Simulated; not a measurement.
## Te on Ta(110): change of the work function

Aim: the work function of Ta(110) at several coverages of Te (longbridge site), and the dipole that each adsorbate carries.

Calculated with an electronic-structure code; plane-wave DFT, PBE, built-in PAW.

## (1) The structure

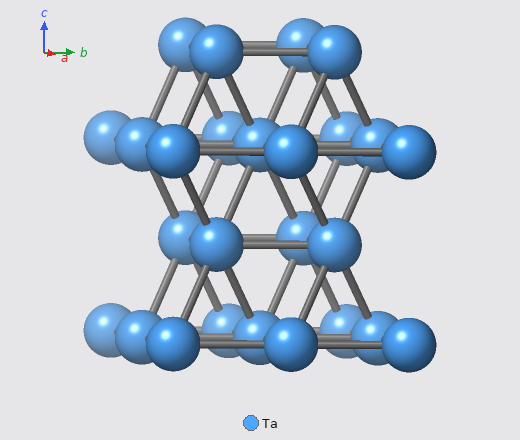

The starting structure, seen from the side, with the c axis up (tantalum blue). 2×2×1 cells are drawn. Some periodic images of atoms are drawn too.

The cell holds 4 atoms: 4 Ta. Its edges and angles: a = 2.867 Å, b = 2.867 Å, c = 25.022 Å, α = 90.0°, β = 90.0°, γ = 70.5°. Vacuum lies along c.

## (2) The clean slab

The bare slab comes first, as the zero from which every change is counted. The two lowest layers are held at bulk places and the upper ones relax. The dipole correction removes the false field that a one-sided slab makes across the periodic vacuum, so each face gets a flat vacuum level of its own.

input.yaml

```yaml
crystal:
  lattice:
    - [2.3405234457, -1.655, 0.0]
    - [2.3405234457, 1.655, 0.0]
    - [0.0, 0.0, 25.0215703372]
  atoms:
    - { symbol: Ta, position: [0.0, 0.0, 0.3596896549] }
    - { symbol: Ta, position: [0.5, 0.5, 0.453229885] }
    - { symbol: Ta, position: [0.0, 0.0, 0.546770115] }
    - { symbol: Ta, position: [0.5, 0.5, 0.6403103451] }
kpoints:
  mp_grid: { grid: [11, 11, 1] }
hamiltonian:
  xc: pbe
scf:
  occupations: { method: fermi_dirac, width: 0.1 }
  convergence: { dr2_threshold: 1.0e-08 }
efield:
  axis: 3
  dipole_correction: true
  ramp_position: 0.97
  ramp_width: 0.06
relax:
  f_tol: 0.02
  max_steps: 60
  constraints: [{ sites: [0, 1] }]
output:
  write_potential: true
  write_density: true
  volumetric_format: npy
```

On the command line:

```bash
$ dft run input.yaml --threads 4 --pin off --max-ram 6144MiB --backend cpu --events-out ev --progress --plain --runs-dir out
```

Numbers of over 12 decimals in the logs are rounded to 6 here.

The program printed:

```text
Engine: dft, aarch64-unknown-linux-gnu
Pseudopotentials: kind: paw
Pseudopotential: Ta, paw, valence charge 13, recommended cutoff 420 eV (normal), Ta.paw
Functional definition: PBE
  parameter kappa = 0.804
  parameter beta = 0.066725
  exchange = pbe_x(kappa = kappa, mu = beta*pi^2/3)
  correlation = pbe_c(beta = beta)
Crystal: 4 atoms, lattice volume = 193.845 Å³
Basis set: ecut = 420 eV, 3793 PW (Γ), exchange–correlation on 40×40×360 points (8 copies of the dense FFT grid, shifted against one another)
Bands: 32, of which v1, the nominal top of the filled ones, is band 26 counted from 1 (25 counted from 0)
Symmetry: 4 space group operations
k-points: 36 of 121
Non-local potential: Ta, projectors of the file, l = 0: 3, l = 1: 2, l = 2: 2, l = 3: 1
PAW form: soft (Blöchl's): semilocal exchange-correlation on the pseudo side does not see the compensation charge
PAW one-centre angular grid: Ta, 590 points (default); XC on 64 Gauss nodes
Initial density: superposition of atomic densities (neutral atoms: chi_scale 0, normalization atom), corrected by the library's trained network
Initial wavefunctions: pseudopotential atomic-orbital guess
Functional: x = pbe(κ = 0.804, μ = 0.219515), c = pbe(β = 0.066725)
SCF iter   1: F=—  HF=-39726.816541 eV  |F-HF|=—  |Δ(HF+E_count)|=         —  Δρ=5.74e-3  dr2=1.29e0  ethr=1.77e-3  p=0.000 e·Å  D=2.87e-15 V/Å  ΔV_dip=-0.00 eV  dr2_dipole=4.39e-7  V_vac-E_F(+/−)=4.99/4.99 eV  ⟨swp⟩=7.2  Hψ=5576  notcnv=0
efield: sawtooth ramp at fractional position 0.9700 (set: `efield.ramp_position`, or a place that a band, a saddle search or an elastic batch's reference lends), width 0.0600; the density the first Hamiltonian is built on has a dipole p = 0.000 e·Å; the dipole correction subtracts the counter field D = 2.87e-15 V/Å, which shifts the + side's vacuum level by -0.00 eV against the − side's; the planar-averaged density in the ramp window peaks in size at 1.7e-5 e/Å³
preconditioner: auto → LDOS  [metal: Δε(μ)=0.046 eV  Ē_g=3.857 eV  σ=0.100 eV  W_gap=0.12  n_scr=16 (ndim 8)  ℏωp=11.9 eV  f_vac=0.544  D(μ)=5.13/eV (n_scr^D=16)  β→1.0]
SCF iter   2: F=—  HF=-39726.773630 eV  |F-HF|=—  |Δ(HF+E_count)|=   4.29e-2  Δρ=1.67e-3  dr2=2.11e-2  ethr=1.77e-3  p=0.000 e·Å  D=8.43e-6 V/Å  ΔV_dip=-0.00 eV  dr2_dipole=7.31e-7  V_vac-E_F(+/−)=4.81/4.81 eV  ⟨swp⟩=1.6  Hψ=1466  notcnv=0
SCF iter   3: F=—  HF=-39726.774083 eV  |F-HF|=—  |Δ(HF+E_count)|=   4.53e-4  Δρ=4.43e-4  dr2=2.61e-3  ethr=4.06e-5  p=-0.000 e·Å  D=-7.82e-7 V/Å  ΔV_dip=0.00 eV  dr2_dipole=1.41e-8  V_vac-E_F(+/−)=4.83/4.83 eV  ⟨swp⟩=2.1  Hψ=1567  notcnv=0
SCF iter   4: F=—  HF=-39726.774095 eV  |F-HF|=—  |Δ(HF+E_count)|=   1.19e-5  Δρ=1.28e-4  dr2=3.01e-5  ethr=5.02e-6  p=-0.000 e·Å  D=-7.56e-7 V/Å  ΔV_dip=0.00 eV  dr2_dipole=4.80e-10  V_vac-E_F(+/−)=4.82/4.82 eV  ⟨swp⟩=2.1  Hψ=1523  notcnv=0
SCF iter   5: F=—  HF=-39726.774098 eV  |F-HF|=—  |Δ(HF+E_count)|=   3.08e-6  Δρ=3.69e-5  dr2=2.38e-6  ethr=5.78e-8  p=-0.000 e·Å  D=-7.73e-7 V/Å  ΔV_dip=0.00 eV  dr2_dipole=1.96e-11  V_vac-E_F(+/−)=4.82/4.82 eV  ⟨swp⟩=3.1  Hψ=2302  notcnv=0
SCF iter   6: F=—  HF=-39726.773979 eV  |F-HF|=—  |Δ(HF+E_count)|=   1.19e-4  Δρ=1.37e-5  dr2=8.21e-7  ethr=4.58e-9  p=-0.000 e·Å  D=-2.30e-7 V/Å  ΔV_dip=0.00 eV  dr2_dipole=2.75e-12  V_vac-E_F(+/−)=4.82/4.82 eV  ⟨swp⟩=2.4  Hψ=2082  notcnv=0
SCF iter   7: F=—  HF=-39726.773979 eV  |F-HF|=—  |Δ(HF+E_count)|=   1.32e-7  Δρ=3.01e-6  dr2=2.00e-8  ethr=1.58e-9  p=-0.000 e·Å  D=-1.70e-7 V/Å  ΔV_dip=0.00 eV  dr2_dipole=8.98e-13  V_vac-E_F(+/−)=4.82/4.82 eV  ⟨swp⟩=2.3  Hψ=1940  notcnv=0
SCF iter   8: F=-39726.773979 eV  HF=-39726.773979 eV  |F-HF|=6.36e-9  |Δ(HF+E_count)|=   5.46e-8  Δρ=8.65e-7  dr2=2.50e-9  ethr=1.92e-11  p=-0.000 e·Å  D=-6.89e-8 V/Å  ΔV_dip=0.00 eV  dr2_dipole=8.68e-14  V_vac-E_F(+/−)=4.82/4.82 eV  ⟨swp⟩=10.8  Hψ=8617  notcnv=0
SCF 1 converged in 8 iterations: F = -39726.773979 eV  dr2 = 2.50e-9
  greatest PAW one-centre occupation: 0.999 electrons in one spin orbital (limit 2), on the Ta atom at site 3 (counted from 0), in its partial waves of l = 0
relax step   1: F+E_penalty+E_count = -39726.77397877 eV  Δ(F+E_penalty+E_count) = +0.000e0 eV  max|allowed force component| = 4.103e-1 eV/Å  Δτ_max = 0.0000 Å  (8 SCF iters, accepted)
Initial density: handed on by an earlier stage of this run
Initial wavefunctions: those handed on with the density
iter 1 solved again at ethr=2.45e-3 eV; its pass at ethr=3.10e-3 eV (dr2=1.27e0 eV) is discarded
SCF iter   1: F=—  HF=-39726.851561 eV  |F-HF|=—  |Δ(HF+E_count)|=         —  Δρ=1.00e-2  dr2=1.16e0  ethr=2.45e-3  p=0.000 e·Å  D=9.13e-7 V/Å  ΔV_dip=-0.00 eV  dr2_dipole=9.11e-3  V_vac-E_F(+/−)=4.85/4.85 eV  ⟨swp⟩=1.0  Hψ=4664  notcnv=0
efield: sawtooth ramp at fractional position 0.9700 (set: `efield.ramp_position`, or a place that a band, a saddle search or an elastic batch's reference lends), width 0.0600; the density the first Hamiltonian is built on has a dipole p = 0.000 e·Å; the dipole correction subtracts the counter field D = 9.13e-7 V/Å, which shifts the + side's vacuum level by -0.00 eV against the − side's; the planar-averaged density in the ramp window peaks in size at 9.5e-6 e/Å³
preconditioner: auto → LDOS  [metal: Δε(μ)=0.019 eV  Ē_g=3.964 eV  σ=0.100 eV  W_gap=0.05  n_scr=16 (ndim 8)  ℏωp=11.9 eV  f_vac=0.554  D(μ)=4.72/eV (n_scr^D=16)  β→1.0]
SCF iter   2: F=—  HF=-39726.787297 eV  |F-HF|=—  |Δ(HF+E_count)|=   6.43e-2  Δρ=5.89e-3  dr2=3.23e-1  ethr=2.23e-3  p=0.015 e·Å  D=1.39e-2 V/Å  ΔV_dip=-0.35 eV  dr2_dipole=2.01e-4  V_vac-E_F(+/−)=4.47/4.81 eV  ⟨swp⟩=3.0  Hψ=1855  notcnv=0
SCF iter   3: F=—  HF=-39726.754314 eV  |F-HF|=—  |Δ(HF+E_count)|=   3.30e-2  Δρ=1.75e-3  dr2=2.77e-2  ethr=6.20e-4  p=0.007 e·Å  D=6.07e-3 V/Å  ΔV_dip=-0.15 eV  dr2_dipole=7.87e-4  V_vac-E_F(+/−)=4.68/4.83 eV  ⟨swp⟩=3.0  Hψ=2217  notcnv=0
SCF iter   4: F=—  HF=-39726.750418 eV  |F-HF|=—  |Δ(HF+E_count)|=   3.90e-3  Δρ=4.06e-4  dr2=6.06e-4  ethr=5.33e-5  p=0.007 e·Å  D=6.51e-3 V/Å  ΔV_dip=-0.16 eV  dr2_dipole=7.52e-7  V_vac-E_F(+/−)=4.66/4.82 eV  ⟨swp⟩=2.8  Hψ=1965  notcnv=0
SCF iter   5: F=—  HF=-39726.750615 eV  |F-HF|=—  |Δ(HF+E_count)|=   1.96e-4  Δρ=1.22e-4  dr2=5.70e-5  ethr=1.17e-6  p=0.007 e·Å  D=6.34e-3 V/Å  ΔV_dip=-0.16 eV  dr2_dipole=2.47e-6  V_vac-E_F(+/−)=4.66/4.82 eV  ⟨swp⟩=2.1  Hψ=1658  notcnv=0
SCF iter   6: F=—  HF=-39726.750625 eV  |F-HF|=—  |Δ(HF+E_count)|=   9.98e-6  Δρ=3.78e-5  dr2=1.88e-5  ethr=1.10e-7  p=0.007 e·Å  D=6.09e-3 V/Å  ΔV_dip=-0.15 eV  dr2_dipole=5.48e-6  V_vac-E_F(+/−)=4.67/4.82 eV  ⟨swp⟩=2.3  Hψ=1795  notcnv=0
SCF iter   7: F=—  HF=-39726.750624 eV  |F-HF|=—  |Δ(HF+E_count)|=   5.29e-7  Δρ=1.61e-5  dr2=3.10e-6  ethr=3.61e-8  p=0.006 e·Å  D=6.02e-3 V/Å  ΔV_dip=-0.15 eV  dr2_dipole=1.94e-7  V_vac-E_F(+/−)=4.67/4.82 eV  ⟨swp⟩=1.8  Hψ=1354  notcnv=0
SCF iter   8: F=—  HF=-39726.750503 eV  |F-HF|=—  |Δ(HF+E_count)|=   1.21e-4  Δρ=3.36e-6  dr2=5.29e-8  ethr=5.96e-9  p=0.006 e·Å  D=5.94e-3 V/Å  ΔV_dip=-0.15 eV  dr2_dipole=1.88e-9  V_vac-E_F(+/−)=4.67/4.82 eV  ⟨swp⟩=2.1  Hψ=1393  notcnv=0
SCF iter   9: F=-39726.750503 eV  HF=-39726.750503 eV  |F-HF|=8.24e-9  |Δ(HF+E_count)|=   3.30e-8  Δρ=1.21e-6  dr2=7.33e-9  ethr=1.92e-11  p=0.006 e·Å  D=5.93e-3 V/Å  ΔV_dip=-0.15 eV  dr2_dipole=1.38e-9  V_vac-E_F(+/−)=4.67/4.82 eV  ⟨swp⟩=11.3  Hψ=9180  notcnv=0
SCF 2 converged in 9 iterations: F = -39726.750503 eV  dr2 = 7.33e-9
  greatest PAW one-centre occupation: 1.000 electrons in one spin orbital (limit 2), on the Ta atom at site 3 (counted from 0), in its partial waves of l = 0
relax step   2: F+E_penalty+E_count = -39726.75050280 eV  Δ(F+E_penalty+E_count) = +2.348e-2 eV  max|allowed force component| = 8.002e-1 eV/Å  Δτ_max = 0.1925 Å  (9 SCF iters, rejected (line search))
iter 1 solved again at ethr=8.74e-4 eV; its pass at ethr=3.10e-3 eV (dr2=4.55e-1 eV) is discarded
SCF iter   1: F=—  HF=-39726.828477 eV  |F-HF|=—  |Δ(HF+E_count)|=         —  Δρ=5.81e-3  dr2=4.52e-1  ethr=8.74e-4  p=0.006 e·Å  D=5.93e-3 V/Å  ΔV_dip=-0.15 eV  dr2_dipole=6.56e-3  V_vac-E_F(+/−)=4.65/4.80 eV  ⟨swp⟩=1.4  Hψ=4051  notcnv=0
efield: sawtooth ramp at fractional position 0.9700 (set: `efield.ramp_position`, or a place that a band, a saddle search or an elastic batch's reference lends), width 0.0600; the density the first Hamiltonian is built on has a dipole p = 0.006 e·Å; the dipole correction subtracts the counter field D = 5.93e-3 V/Å, which shifts the + side's vacuum level by -0.15 eV against the − side's; the planar-averaged density in the ramp window peaks in size at 5.6e-6 e/Å³
preconditioner: auto → LDOS  [metal: Δε(μ)=0.009 eV  Ē_g=3.837 eV  σ=0.100 eV  W_gap=0.02  n_scr=16 (ndim 8)  ℏωp=11.9 eV  f_vac=0.547  D(μ)=5.41/eV (n_scr^D=16)  β→1.0]
SCF iter   2: F=—  HF=-39726.801798 eV  |F-HF|=—  |Δ(HF+E_count)|=   2.67e-2  Δρ=3.15e-3  dr2=6.56e-2  ethr=8.70e-4  p=-0.002 e·Å  D=-2.17e-3 V/Å  ΔV_dip=0.05 eV  dr2_dipole=3.34e-3  V_vac-E_F(+/−)=4.88/4.82 eV  ⟨swp⟩=2.8  Hψ=1790  notcnv=0
SCF iter   3: F=—  HF=-39726.794876 eV  |F-HF|=—  |Δ(HF+E_count)|=   6.92e-3  Δρ=1.10e-3  dr2=1.29e-2  ethr=1.26e-4  p=0.002 e·Å  D=2.33e-3 V/Å  ΔV_dip=-0.06 eV  dr2_dipole=1.21e-3  V_vac-E_F(+/−)=4.76/4.82 eV  ⟨swp⟩=2.7  Hψ=2252  notcnv=0
SCF iter   4: F=—  HF=-39726.793422 eV  |F-HF|=—  |Δ(HF+E_count)|=   1.45e-3  Δρ=2.91e-4  dr2=9.55e-4  ethr=2.48e-5  p=0.002 e·Å  D=1.91e-3 V/Å  ΔV_dip=-0.05 eV  dr2_dipole=1.97e-4  V_vac-E_F(+/−)=4.77/4.82 eV  ⟨swp⟩=2.0  Hψ=1522  notcnv=0
SCF iter   5: F=—  HF=-39726.793404 eV  |F-HF|=—  |Δ(HF+E_count)|=   1.77e-5  Δρ=8.61e-5  dr2=4.85e-5  ethr=1.84e-6  p=0.002 e·Å  D=1.92e-3 V/Å  ΔV_dip=-0.05 eV  dr2_dipole=2.48e-6  V_vac-E_F(+/−)=4.77/4.82 eV  ⟨swp⟩=2.1  Hψ=1527  notcnv=0
SCF iter   6: F=—  HF=-39726.793388 eV  |F-HF|=—  |Δ(HF+E_count)|=   1.64e-5  Δρ=2.46e-5  dr2=1.70e-6  ethr=9.33e-8  p=0.002 e·Å  D=2.06e-3 V/Å  ΔV_dip=-0.05 eV  dr2_dipole=6.54e-8  V_vac-E_F(+/−)=4.77/4.82 eV  ⟨swp⟩=2.5  Hψ=2015  notcnv=0
SCF iter   7: F=—  HF=-39726.793267 eV  |F-HF|=—  |Δ(HF+E_count)|=   1.20e-4  Δρ=8.43e-6  dr2=2.74e-7  ethr=3.28e-9  p=0.002 e·Å  D=2.11e-3 V/Å  ΔV_dip=-0.05 eV  dr2_dipole=2.10e-8  V_vac-E_F(+/−)=4.77/4.82 eV  ⟨swp⟩=2.7  Hψ=2147  notcnv=0
SCF iter   8: F=—  HF=-39726.793268 eV  |F-HF|=—  |Δ(HF+E_count)|=   1.69e-7  Δρ=2.38e-6  dr2=3.63e-8  ethr=5.27e-10  p=0.002 e·Å  D=2.16e-3 V/Å  ΔV_dip=-0.05 eV  dr2_dipole=9.53e-12  V_vac-E_F(+/−)=4.76/4.82 eV  ⟨swp⟩=2.1  Hψ=1551  notcnv=0
SCF iter   9: F=-39726.793268 eV  HF=-39726.793268 eV  |F-HF|=2.09e-9  |Δ(HF+E_count)|=   2.41e-8  Δρ=8.53e-7  dr2=4.12e-9  ethr=1.92e-11  p=0.002 e·Å  D=2.18e-3 V/Å  ΔV_dip=-0.05 eV  dr2_dipole=3.68e-10  V_vac-E_F(+/−)=4.76/4.82 eV  ⟨swp⟩=10.7  Hψ=8746  notcnv=0
SCF 3 converged in 9 iterations: F = -39726.793268 eV  dr2 = 4.12e-9
relax step   3: F+E_penalty+E_count = -39726.79326767 eV  Δ(F+E_penalty+E_count) = -1.929e-2 eV  max|allowed force component| = 1.481e-2 eV/Å  Δτ_max = 0.0866 Å  (9 SCF iters, accepted)
NSCF: frozen V_eff on 36 k-points
the search or the solves at the SCF's close seem to have found levels that the self-consistency loop had missed (the run counts 1). By its estimate they hold under 1e-12 electrons; where the run keeps them, the occupations were computed again with them
SCF converged after 9 iterations
Free energy (F): -39726.793268 eV
Harris-Foulkes:  -39726.793268 eV  (|F-HF|=2.09e-9)
Internal energy: -39726.619239 eV  (E = F + TS)
E sigma→0 (E₀):  -39726.706253 eV
Entropy (-TS):   -0.174029 eV (-43.507 meV/atom)
Fermi energy:    4.111105 eV
Dipole field:    D = 0.002208 V/Å  (p = 0.002365 e·Å, saw-weighted, corrected)
Work function:   Φ+ = 4.7634 eV   Φ− = 4.8186 eV
Levels:          The Fermi level and band energies are counted from a zero that moves with the ramp; work functions are not
--- Per-component energies (eV) ---
  E_band       = -1175.886430
  E_kinetic    = 1457.869717
  E_local      = -55602.795316  (includes V_loc(G=0)·N_el)
  E_nonlocal   = 59.711656
  E_hartree    = 27085.726388
  E_xc         = -870.120434
  E_vxc        = -811.224902  (∫ρ·V_xc dr)
  E_paw        = -33585.923396  (= ΣΔE_a)
  E_vpaw       = -450.909322  (= ΣTr[D̂ρ^β])
  E_aug_tail   = 0.000571  (compensation charges beyond the density's cutoff)
  E_efield     = 0.000003  (sawtooth field / dipole correction)
  E_vefield    = 0.002354  (∫n·V_field dr)
  E_ewald      = 21728.911572
  E_smearing   = -0.174029  (= −TS)
  E_closure    = -0.000000  (closes the sum)
  Σ components = -39726.793268   (vs F -39726.793268, Δ=0.00e0)
--- Forces (eV/Å), atoms counted from 1 ---
  atom   1  Ta     0.00000000     0.00000000     0.43185865
  atom   2  Ta     0.00000000     0.00000000    -0.43830927
  atom   3  Ta     0.00000000     0.00000000    -0.00836148
  atom   4  Ta     0.00000000     0.00000000     0.01481170
  max |Σ_I F_I| component: 3.93e-7 eV/Å
--- Band table (eV; the first three rows and the last of 36) ---
  k-point 0: bands = [... 22 lower, 3.5810, 3.8003, 3.9062, 4.4734, 4.5172, 4.6568, 5.1217, 5.3437, ... 2 higher]
  k-point 1: bands = [... 22 lower, 3.4820, 3.7735, 3.9079, 4.2246, 4.4284, 4.7556, 5.0015, 5.2219, ... 2 higher]
  k-point 2: bands = [... 22 lower, 3.3103, 3.5831, 3.7412, 3.8835, 4.0548, 4.2846, 5.3467, 5.5402, ... 2 higher]
  k-point 35: bands = [... 22 lower, 2.8106, 3.3602, 3.9139, 5.4541, 5.5909, 6.2755, 6.5731, 6.8718, ... 2 higher]
--- Relaxed structure (3 steps of the walk, 2 accepted, 0 SCFs on fresh bases) ---
  F+E_penalty+E_count = -39726.79326767 eV   max|allowed force component| = 1.481e-2 eV/Å
  atoms:
    - { symbol: Ta, position: [0.0, 0.0, 0.3596896549] }
    - { symbol: Ta, position: [0.5, 0.5, 0.453230] }
    - { symbol: Ta, position: [0.0, 0.0, 0.546963] }
    - { symbol: Ta, position: [0.5, 0.5, 0.636847] }
```

Run time: 15 s. Hardware: 4 threads of Arm Neoverse V1, shared host; peak memory 0.55 GiB; 58 s of CPU time.

Relaxation path:

| step | energy less that of the first step (eV) | largest force component (eV/Å) |
| --- | --- | --- |
| 1 | 0.0000 | 0.4103 |
| 2 | 0.0235 | 0.8002 |
| 3 | -0.0193 | 0.0148 |

Relaxation step 2 was tried and not accepted.

Forces are held to the 4 operations that the run works with; a distortion that breaks them can't arise in this run.

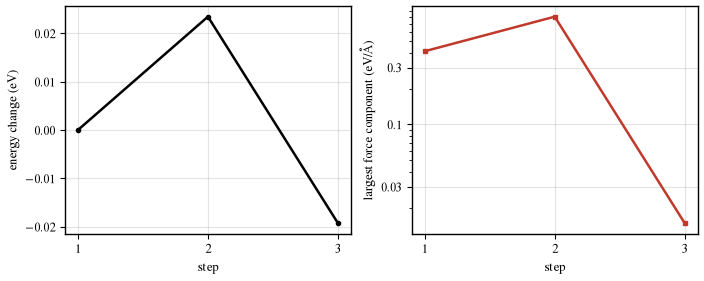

Energy and largest force along the relaxation.

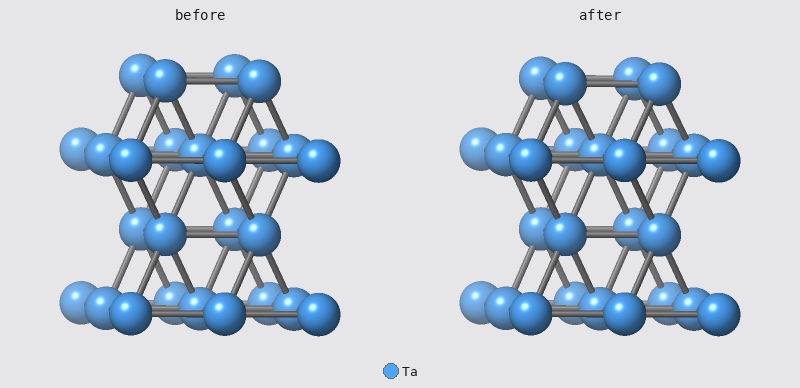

The structure before and after the relaxation, drawn at the same scale.

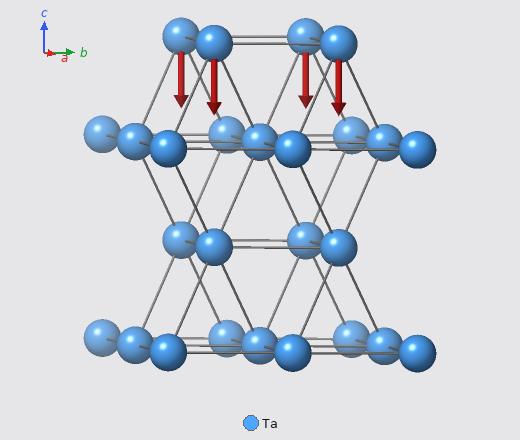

Displacements in the relaxation, exaggerated; the longest in the cell stands for 0.09 Å. 2×2×1 cells are drawn. Some periodic images of atoms are drawn too.

The atoms that moved most (Å):

| atom | dx | dy | dz | length |
| --- | --- | --- | --- | --- |
| Ta4 | 0.000 | 0.000 | -0.087 | 0.087 |

The relaxed structure:

```xyz
4
Lattice="2.3405 -1.6550 0.0000 2.3405 1.6550 0.0000 0.0000 0.0000 25.0216" Properties=species:S:1:pos:R:3
Ta    0.0000    0.0000    9.0000
Ta    2.3405    0.0000   11.3405
Ta    0.0000    0.0000   13.6859
Ta    2.3405    0.0000   15.9349
```

This step gave:

```yaml
energy_at_zero_smearing: -39726.7063 eV
work_function_upper_face: 4.763 eV
work_function_lower_face: 4.819 eV
dipole_along_the_normal: 0.002365 e·Å
step_between_the_vacuum_levels: -0.05524 eV
```

Running mean over 2.341 Å of the planar mean; the ramp of the sawtooth is left out. Table of electron's electrostatic potential energy less the Fermi level by z:

| z (Å) | electron's electrostatic potential energy less the Fermi level (eV) |
| --- | --- |
| 4 | 4.82 |
| 5 | 4.80 |
| 6 | 4.62 |
| 7 | 2.96 |
| 8 | -5.20 |
| 9 | -10.1 |
| 10 | -10.0 |
| 11 | -9.98 |
| 12 | -9.95 |
| 13 | -9.95 |
| 14 | -10.3 |
| 15 | -10.9 |
| 16 | -10.1 |
| 17 | -4.59 |
| 18 | 3.16 |
| 19 | 4.60 |
| 20 | 4.75 |
| 21 | 4.76 |

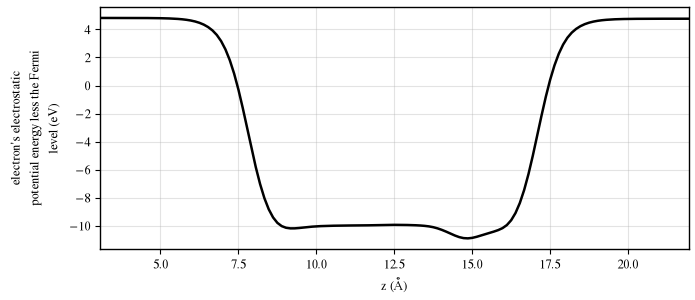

Electron's electrostatic potential energy less the Fermi level, plotted against z.

The relaxation took 3 steps and lowered the energy by 0.019 eV; the largest force on the free atoms ends at 0.015 eV/Å.

The work function of the upper face is 4.76 eV.

(Continued in part 2 of 5.)

[Logs are printed without paths, hosts, clocks, repeated set-up lines and the standing remarks that a program may print on its own settings, such as how far it seeks lower states.]

[Hosts, paths, dates, database ids (printed as entryN), source tags and the programs' standing remarks are cut or masked in the printed files.]

[Maps of the electrostatic potential energy from the program leave out the sawtooth potential of an applied field or a dipole correction, so their vacuum need not be flat; planar profiles and work functions include it.]
